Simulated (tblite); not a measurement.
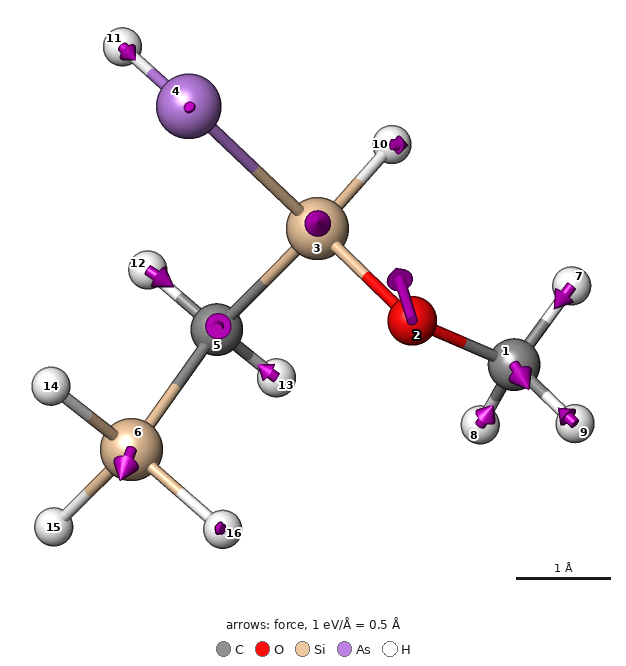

Starting geometry of C$_{2}$H$_{10}$AsOSi$_{2}$ (multiplicity 2) with the computed forces as purple arrows. Style: ball-and-stick. Shown face on.

These are results of GFN2-xTB geometry optimisation, gas phase (tblite), not measurements. 

Q: What follows when this structure is relaxed?

A: It isn't relaxed: the largest force vector, on O2, is 2.08 eV/Å. The final displacements have little in common with the starting forces (cosine between the two patterns 0.26). The largest move after the best rigid fit is that of H8, 0.56 Å. Largest moves by element: H 0.56 Å, O 0.44 Å, As 0.29 Å, Si 0.23 Å, C 0.12 Å. Near-neighbour distances that change, for instance: O2–Si3 1.715 → 1.634 Å, Si3–As4 2.324 → 2.283 Å, As4–H11 1.554 → 1.513 Å, Si3–C5 1.879 → 1.916 Å. Bond angles that change, for instance: C1–O2–Si3 109.5° → 125.6°, O2–Si3–As4 109.8° → 98.7°, As4–Si3–H10 108.1° → 118.2°. Among other motions, groups turn about O2–Si3 by about 20°. Over 111 geometry steps the energy falls by 39.1 kJ/mol.

Time and hardware: the GFN2-xTB geometry optimisation behind this (16 atoms in its input) took 0.67 s (wall time) on one thread of Arm Neoverse V2, with a peak memory of 0.18 GiB. The host was shared with other jobs.
